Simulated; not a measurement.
# Layer-resolved density of states of 16 layers of MgO(110)

The density of states of 16 layers of MgO(110), projected onto the atoms of each layer (PBEsol, 10 × 6 k-points in the plane). Symbols along the top name the layers, the dashed line is the valence edge. The brightest or darkest 1 % of values share one colour.

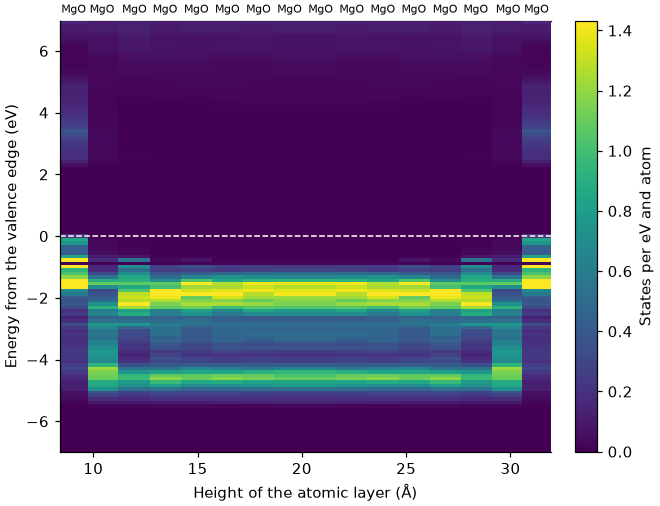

On this mesh of k-points the gap is 2.21 eV, and no layer has states in it.

Values given without a source come from calculations.

The run (SCF and DOS, PBEsol, MgO, 32 atoms, k-mesh 10×6×1, cutoff 420 eV) took 2.1 min on 4 threads of Arm Neoverse V1, shared host.
